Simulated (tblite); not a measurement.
Run report: C6H18N2Si, geometry relaxation (part 1 of 4)

System: C6H18N2Si, SMILES CNN([SiH3])CC(C)(C)C.
Method: GFN2-xTB geometry optimisation, gas phase (tblite 0.8.0).

It belongs to a series of runs on one base structure; here: CH3 replaced by SiH3.

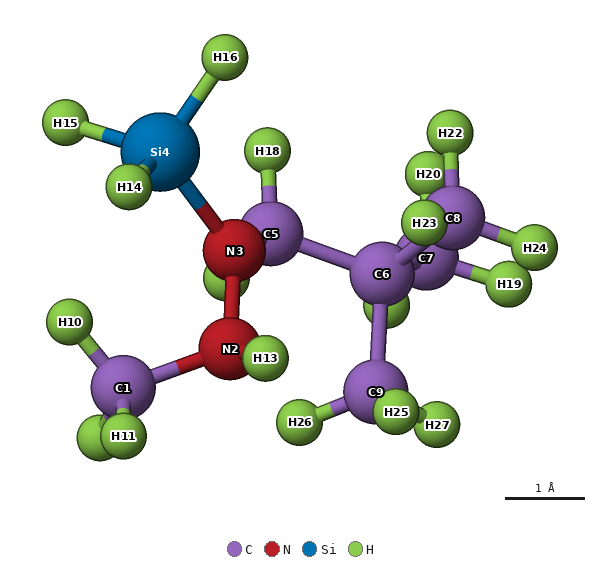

*The starting structure (ball-and-stick view, seen at a tilt; atoms are numbered from 1 in the order of the input).*

Key numbers:

| quantity | value |
| --- | --- |
| outcome | converged |
| total energy | −805.6870 eV |
| hardware | 1 CPU thread, shared host |
| wall time | 1.4 s |
| peak memory | 0.18 GiB |

Input file:
```
{"job": {"kind": "relax", "xc": "GFN2-xTB", "basis": "xTB"}, "charge": 0, "multiplicity": 1}
C      2.602800    -1.275300     0.424800
N      1.356300    -0.885800    -0.247500
N      0.967800     0.382900     0.009900
Si     2.121300     1.682600    -0.148000
C     -0.196800     0.619200     0.781200
C     -1.383400    -0.012400     0.071900
C     -2.669400     0.210300     0.845900
C     -1.580200     0.586800    -1.282100
C     -1.107500    -1.515900     0.047600
H      3.207000    -0.389100     0.640100
H      3.175000    -1.936400    -0.272200
H      2.371400    -1.852600     1.333900
H      1.544800    -1.089100    -1.251100
H      3.261000     1.211000    -0.962400
H      2.657700     2.193600     1.112600
H      1.514700     2.808800    -0.884600
H     -0.178900     0.137800     1.794100
H     -0.396500     1.694800     0.974400
H     -3.474600    -0.214400     0.213600
H     -2.886800     1.285600     0.947500
H     -2.689000    -0.314100     1.815800
H     -1.762300     1.681200    -1.132900
H     -0.676000     0.505000    -1.898900
H     -2.463100     0.123100    -1.788800
H     -0.702100    -1.836800    -0.903000
H     -0.502600    -1.808500     0.924600
H     -2.130200    -1.966000     0.186800
```

The first line tells a small driver script what to run in tblite; the rest is the geometry in Å.

Launch command:
```bash
OMP_NUM_THREADS=1 python <driver script> task.json out
```

Output:
```
step      E/eV     max force
  0    -804.71318    3.312
  1    -805.02216    1.058
  2    -805.09960    0.757
  3    -805.19607    0.718
  4    -805.25456    0.514
  5    -805.30136    0.384
  6    -805.32412    0.323
  7    -805.34310    0.283
  8    -805.35862    0.260
  9    -805.37404    0.223
 10    -805.38761    0.241
 11    -805.40164    0.237
 12    -805.41761    0.295
 13    -805.43565    0.352
 14    -805.45381    0.314
 15    -805.47021    0.247
 16    -805.48315    0.192
 17    -805.49192    0.172
 18    -805.49808    0.135
 19    -805.50466    0.150
 20    -805.51444    0.275
 21    -805.52746    0.328
 22    -805.54022    0.237
 23    -805.54899    0.232
 24    -805.55495    0.212
 25    -805.56187    0.212
 26    -805.57054    0.232
 27    -805.57915    0.185
 28    -805.58634    0.149
 29    -805.59252    0.150
 30    -805.59875    0.176
 31    -805.60555    0.180
 32    -805.61238    0.181
 33    -805.61876    0.208
 34    -805.62513    0.235
 35    -805.63187    0.168
 36    -805.63826    0.132
 37    -805.64230    0.158
 38    -805.64695    0.157
 39    -805.64978    0.095
 40    -805.65182    0.077
 41    -805.65338    0.103
 42    -805.65484    0.121
 43    -805.65611    0.077
 44    -805.65707    0.065
 45    -805.65786    0.063
 46    -805.65873    0.082
 47    -805.65959    0.065
 48    -805.66039    0.064
 49    -805.66120    0.061
 50    -805.66218    0.077
 51    -805.66335    0.079
 52    -805.66458    0.075
 53    -805.66579    0.093
 54    -805.66706    0.102
 55    -805.66842    0.074
 56    -805.66967    0.072
 57    -805.67060    0.064
 58    -805.67136    0.086
 59    -805.67217    0.077
 60    -805.67298    0.060
 61    -805.67366    0.070
 62    -805.67417    0.073
 63    -805.67478    0.077
 64    -805.67545    0.057
 65    -805.67599    0.035
 66    -805.67627    0.047
 67    -805.67659    0.056
 68    -805.67697    0.050
 69    -805.67735    0.038
 70    -805.67761    0.031
 71    -805.67780    0.028
 72    -805.67800    0.029
 73    -805.67823    0.029
 74    -805.67847    0.026
 75    -805.67867    0.025
 76    -805.67881    0.025
 77    -805.67894    0.020
 78    -805.67908    0.024
 79    -805.67923    0.034
 80    -805.67942    0.037
 81    -805.67966    0.034
 82    -805.67993    0.035
 83    -805.68020    0.034
 84    -805.68047    0.034
 85    -805.68078    0.045
 86    -805.68111    0.032
 87    -805.68141    0.036
 88    -805.68163    0.028
 89    -805.68183    0.028
 90    -805.68205    0.029
 91    -805.68231    0.045
 92    -805.68256    0.046
 93    -805.68278    0.038
 94    -805.68301    0.030
 95    -805.68333    0.046
 96    -805.68372    0.047
 97    -805.68403    0.037
 98    -805.68421    0.025
 99    -805.68430    0.017
100    -805.68439    0.022
101    -805.68448    0.028
102    -805.68457    0.025
103    -805.68465    0.019
104    -805.68475    0.019
105    -805.68485    0.022
106    -805.68494    0.021
107    -805.68501    0.014
108    -805.68508    0.018
109    -805.68517    0.019
110    -805.68527    0.022
111    -805.68536    0.020
112    -805.68544    0.020
113    -805.68552    0.018
114    -805.68560    0.019
115    -805.68568    0.017
116    -805.68576    0.017
117    -805.68583    0.015
118    -805.68589    0.014
119    -805.68595    0.017
120    -805.68601    0.017
121    -805.68606    0.016
122    -805.68611    0.013
123    -805.68615    0.015
124    -805.68620    0.015
125    -805.68626    0.020
126    -805.68634    0.020
127    -805.68642    0.021
128    -805.68649    0.025
129    -805.68655    0.020
130    -805.68660    0.012
131    -805.68665    0.016
132    -805.68670    0.014
133    -805.68674    0.015
134    -805.68678    0.013
135    -805.68682    0.011
136    -805.68685    0.011
137    -805.68689    0.011
138    -805.68692    0.013
139    -805.68695    0.010
140    -805.68697    0.007
```

Trajectory as extended XYZ (Å, eV, eV/Å), 31 of the 141 frames kept, from step=0 to step=140:
```
27
Properties=species:S:1:pos:R:3:forces:R:3 step=0 energy=-804.71318
C     2.6028   -1.2753    0.4248    0.0780  -0.9000  -0.4490
N     1.3563   -0.8858   -0.2475    1.4290  -2.2780  -0.5780
N     0.9678    0.3829    0.0099    1.3070   3.0270  -0.3100
Si    2.1213    1.6826   -0.1480   -0.1600   0.3800  -0.5130
C    -0.1968    0.6192    0.7812   -1.0760  -0.1760   1.1760
C    -1.3834   -0.0124    0.0719    0.0470  -0.4580   0.7810
C    -2.6694    0.2103    0.8459   -0.9350   0.0040  -0.0970
C    -1.5802    0.5868   -1.2821   -0.3480   0.9140  -0.9860
C    -1.1075   -1.5159    0.0476   -1.8870  -0.6260   0.5100
H     3.2070   -0.3891    0.6401    0.0580  -0.3490   0.2780
H     3.1750   -1.9364   -0.2722   -0.3150   0.3960   0.6920
H     2.3714   -1.8526    1.3339    0.1590   0.3410  -0.1500
H     1.5448   -1.0891   -1.2511   -0.5770   0.7230   0.5480
H     3.2610    1.2110   -0.9624   -0.2320   0.0210   0.0350
H     2.6577    2.1936    1.1126    0.0030   0.0010   0.1590
H     1.5147    2.8088   -0.8846   -0.0560  -0.2100   0.1560
H    -0.1789    0.1378    1.7941    0.3880   0.2850  -0.3440
H    -0.3965    1.6948    0.9744    0.5360  -0.4390  -0.4180
H    -3.4746   -0.2144    0.2136    0.1490   0.2150   0.5390
H    -2.8868    1.2856    0.9475    0.1260  -0.4550   0.2810
H    -2.6890   -0.3141    1.8158    0.0890   0.4870  -0.3690
H    -1.7623    1.6812   -1.1329   -0.0530  -0.8030  -0.3760
H    -0.6760    0.5050   -1.8989   -0.4040  -0.1350   0.0710
H    -2.4631    0.1231   -1.7888    0.8520   0.4640   0.2370
H    -0.7021   -1.8368   -0.9030    0.1150  -0.1740   0.2690
H    -0.5026   -1.8085    0.9246   -0.2900  -0.0400  -0.8210
H    -2.1302   -1.9660    0.1868    0.9970  -0.2170  -0.3200
27
Properties=species:S:1:pos:R:3:forces:R:3 step=5 energy=-805.30136
C     2.6214   -1.3119    0.4213   -0.0230   0.0700   0.0410
N     1.4041   -0.8818   -0.2408    0.0390   0.0200  -0.1190
N     1.0266    0.4550    0.0180    0.0230   0.1190   0.1290
Si    2.1518    1.7566   -0.1742   -0.2620  -0.1920   0.1200
C    -0.1955    0.5991    0.7928    0.0910   0.0400   0.0150
C    -1.4106   -0.0289    0.0885    0.1540  -0.0250  -0.0070
C    -2.7101    0.2174    0.8432    0.0510   0.0730   0.1330
C    -1.5704    0.6028   -1.2860   -0.0880   0.0100  -0.2140
C    -1.2038   -1.5407    0.0437    0.0560  -0.2250  -0.0490
H     3.2304   -0.4509    0.6809    0.3110   0.0690   0.1070
H     3.1975   -1.9604   -0.2308   -0.0060  -0.1550   0.0210
H     2.3838   -1.8353    1.3454   -0.1130  -0.1390   0.0660
H     1.4915   -1.0002   -1.2471    0.0810   0.0760   0.0210
H     3.2444    1.2112   -0.9745    0.0450   0.0480  -0.1080
H     2.6624    2.2022    1.1275    0.0720   0.1370   0.0040
H     1.4817    2.8280   -0.8891   -0.1000   0.1750  -0.0350
H    -0.1033    0.1519    1.7953    0.1390  -0.0050  -0.1020
H    -0.3464    1.6709    0.9302   -0.0340   0.0400  -0.0400
H    -3.5220   -0.2068    0.2565   -0.1030   0.0930   0.1230
H    -2.8881    1.2739    0.9933   -0.0820   0.2090   0.0040
H    -2.6879   -0.2656    1.8106   -0.0230  -0.0830   0.2150
H    -1.7826    1.6625   -1.1808    0.0770   0.1160   0.0050
H    -0.6949    0.4854   -1.9112    0.2020  -0.0300   0.0460
H    -2.4090    0.1573   -1.8020   -0.2030  -0.1700  -0.1600
H    -0.7086   -1.8584   -0.8581   -0.0790  -0.0550  -0.3720
H    -0.5413   -1.8350    0.8451   -0.0790  -0.1420   0.2720
H    -2.1410   -2.0719    0.1553   -0.1470  -0.0760  -0.1180
27
Properties=species:S:1:pos:R:3:forces:R:3 step=9 energy=-805.37404
C     2.6336   -1.3122    0.4338    0.0320  -0.0370   0.0310
N     1.4257   -0.8646   -0.2426    0.0670   0.0180   0.0510
N     1.0415    0.4658    0.0366   -0.0010  -0.0520  -0.1040
Si    2.1385    1.7727   -0.1721    0.0930   0.1540  -0.0590
C    -0.1873    0.5973    0.7885   -0.0720  -0.0540  -0.0710
C    -1.4117   -0.0412    0.0841   -0.1050  -0.0200   0.0090
C    -2.7087    0.2307    0.8659    0.0540  -0.0140   0.0090
C    -1.5766    0.5969   -1.3067    0.0370  -0.1220   0.1440
C    -1.2167   -1.5735    0.0291   -0.0390   0.1460  -0.0400
H     3.2836   -0.4721    0.7075   -0.0090  -0.1360  -0.0200
H     3.1962   -1.9897   -0.2092   -0.0800   0.0020   0.0470
H     2.3666   -1.8476    1.3508   -0.0520   0.0580  -0.0500
H     1.4993   -0.9611   -1.2510    0.2210  -0.0210   0.0180
H     3.2352    1.2271   -0.9909   -0.1300   0.1280   0.0300
H     2.6747    2.2308    1.1251   -0.0020   0.0880  -0.1220
H     1.4585    2.8571   -0.8889    0.0160  -0.0360   0.1030
H    -0.0595    0.1526    1.7847   -0.1100  -0.0180   0.0070
H    -0.3423    1.6719    0.9131   -0.1010  -0.0560   0.0280
H    -3.5455   -0.1828    0.2984    0.0650   0.0690   0.1090
H    -2.8968    1.2963    1.0073    0.1350  -0.0970   0.0050
H    -2.6903   -0.2582    1.8395    0.0570   0.0950  -0.0290
H    -1.7734    1.6672   -1.1976    0.0390  -0.1860  -0.0370
H    -0.6738    0.4753   -1.9042   -0.0940  -0.0230   0.0650
H    -2.4187    0.1425   -1.8310    0.1300   0.0330   0.0200
H    -0.7316   -1.8738   -0.8967   -0.0760   0.0040   0.1040
H    -0.5758   -1.8724    0.8583   -0.1470  -0.0890  -0.1420
H    -2.1645   -2.1086    0.1213    0.0710   0.1650  -0.1070
27
Properties=species:S:1:pos:R:3:forces:R:3 step=14 energy=-805.45381
C     2.6471   -1.3261    0.4609   -0.0590  -0.0470   0.0170
N     1.4744   -0.8362   -0.2469   -0.0110  -0.1050  -0.1160
N     1.0543    0.4834    0.0234   -0.0350   0.0050   0.0250
Si    2.1219    1.8214   -0.1742   -0.0790  -0.0220  -0.0100
C    -0.1867    0.5788    0.7671   -0.0150   0.0050   0.1150
C    -1.4212   -0.0615    0.0881    0.0500  -0.0320  -0.0310
C    -2.6854    0.2449    0.9030   -0.0360   0.0350   0.0150
C    -1.5736    0.5522   -1.2989    0.0190   0.1540  -0.1920
C    -1.2538   -1.5798   -0.0035   -0.0940  -0.2290   0.0110
H     3.3601   -0.5418    0.7391   -0.0970   0.0290  -0.0100
H     3.1676   -2.0438   -0.1717   -0.0430  -0.0270   0.0240
H     2.3184   -1.8457    1.3614    0.0250   0.0560   0.1400
H     1.6163   -0.9218   -1.2471    0.0770   0.0470  -0.0840
H     3.1895    1.2990   -1.0185    0.0980  -0.0050  -0.1060
H     2.6971    2.3165    1.0794    0.0350   0.0550   0.0930
H     1.4193    2.9010   -0.8534   -0.1240   0.0860  -0.0140
H    -0.0579    0.1417    1.7648   -0.0350  -0.0880   0.0440
H    -0.3829    1.6447    0.9010    0.0300   0.0210   0.0030
H    -3.5643   -0.1353    0.3864    0.0390  -0.0880  -0.0660
H    -2.8399    1.3122    1.0314    0.1470   0.1140   0.0310
H    -2.6580   -0.2173    1.8860    0.1310  -0.0160   0.0380
H    -1.7528    1.6185   -1.2230   -0.1030   0.1850   0.0850
H    -0.6622    0.4357   -1.8715    0.1510  -0.1500  -0.0680
H    -2.3931    0.1170   -1.8628   -0.0600  -0.1440   0.0800
H    -0.7745   -1.8850   -0.9248    0.2010   0.0960  -0.0440
H    -0.6702   -1.9574    0.8282    0.1000   0.0240   0.0370
H    -2.2094   -2.0885    0.0292   -0.3110   0.0420  -0.0180
27
Properties=species:S:1:pos:R:3:forces:R:3 step=19 energy=-805.50466
C     2.6368   -1.3426    0.4814   -0.0710   0.0390  -0.0130
N     1.4967   -0.8355   -0.2711   -0.0520   0.0740  -0.0330
N     1.0592    0.4825    0.0219    0.0370   0.0000   0.0580
Si    2.1032    1.8504   -0.1807   -0.0720  -0.1000   0.0410
C    -0.1890    0.5578    0.7672    0.1410  -0.0310  -0.0320
C    -1.4232   -0.0779    0.0805    0.1280   0.0670   0.0400
C    -2.6627    0.2596    0.9230    0.0920  -0.0050  -0.0360
C    -1.5641    0.5422   -1.3127   -0.0080  -0.0780   0.0940
C    -1.2938   -1.6053   -0.0265    0.0420   0.1430  -0.0020
H     3.3723   -0.5765    0.7501   -0.0610   0.0930  -0.0380
H     3.1355   -2.0861   -0.1359    0.0000  -0.1000   0.0650
H     2.2920   -1.8245    1.3974   -0.0640   0.0550   0.0370
H     1.7127   -0.8807   -1.2637   -0.0010   0.0920   0.0290
H     3.1716    1.3505   -1.0527   -0.0320   0.0340  -0.0080
H     2.7109    2.3750    1.0598   -0.0640  -0.0760  -0.0540
H     1.3660    2.9375   -0.8273   -0.0650  -0.0590   0.0290
H    -0.0677    0.1121    1.7647    0.0200  -0.0300  -0.0460
H    -0.3972    1.6250    0.8999    0.0900  -0.0980   0.0360
H    -3.5562   -0.1194    0.4308    0.0010   0.0360   0.0050
H    -2.7682    1.3354    1.0496   -0.0030  -0.0070  -0.0250
H    -2.6034   -0.1922    1.9114    0.0640  -0.0180  -0.0270
H    -1.7578    1.6118   -1.2281    0.0390  -0.0900  -0.0780
H    -0.6390    0.3874   -1.8651   -0.0960   0.0900  -0.0220
H    -2.3817    0.0763   -1.8584   -0.0050   0.0280   0.0040
H    -0.7645   -1.8726   -0.9363   -0.0390  -0.0490   0.0300
H    -0.7233   -2.0049    0.8093   -0.1410   0.0180   0.0000
H    -2.2851   -2.0589   -0.0355    0.1230  -0.0280  -0.0520
27
Properties=species:S:1:pos:R:3:forces:R:3 step=23 energy=-805.54899
C     2.6061   -1.3518    0.5018    0.0120  -0.0020  -0.0190
N     1.5118   -0.8341   -0.3090    0.0360   0.0270   0.0280
N     1.0850    0.4682    0.0450   -0.0360   0.0650  -0.1550
Si    2.0702    1.8661   -0.1904   -0.0070   0.0040   0.0150
C    -0.1626    0.5209    0.7683    0.0610   0.0480   0.0590
C    -1.4008   -0.0838    0.0736    0.0480   0.0060   0.0360
C    -2.6072    0.2800    0.9377   -0.0770  -0.0100   0.0450
C    -1.5583    0.5180   -1.3162    0.0260   0.0520  -0.0540
C    -1.3206   -1.6049   -0.0542    0.0310  -0.0670   0.0300
H     3.3464   -0.5788    0.7411    0.0640  -0.0310  -0.0470
H     3.0839   -2.1562   -0.0532    0.0430  -0.0100   0.0170
H     2.2395   -1.7682    1.4428   -0.1840   0.1240  -0.0670
H     1.8073   -0.7902   -1.2829    0.0440  -0.0950   0.0790
H     3.1357    1.4192   -1.0914   -0.0340  -0.0060  -0.0450
H     2.6994    2.4025    1.0273   -0.0240  -0.0560   0.0550
H     1.2779    2.9453   -0.7850   -0.0550  -0.0850  -0.0050
H    -0.0541    0.0580    1.7582    0.0280  -0.0650  -0.0030
H    -0.3650    1.5827    0.9176    0.0240   0.0440   0.1100
H    -3.5236   -0.0841    0.4845   -0.0790  -0.0240  -0.0710
H    -2.6938    1.3568    1.0571    0.0060   0.0340   0.0290
H    -2.5164   -0.1745    1.9197    0.0050   0.0120   0.0930
H    -1.7520    1.5851   -1.2607   -0.0400   0.0650   0.0020
H    -0.6409    0.3684   -1.8753    0.0270  -0.0030  -0.1160
H    -2.3778    0.0346   -1.8415   -0.0200   0.0400  -0.0400
H    -0.7604   -1.8746   -0.9422    0.0750  -0.0770   0.0270
H    -0.8305   -2.0471    0.8063    0.0400  -0.0070   0.0670
H    -2.3192   -2.0312   -0.1261   -0.0160   0.0160  -0.0710
```

Hardware: one thread of Arm Neoverse V1. The machine was shared with other jobs.
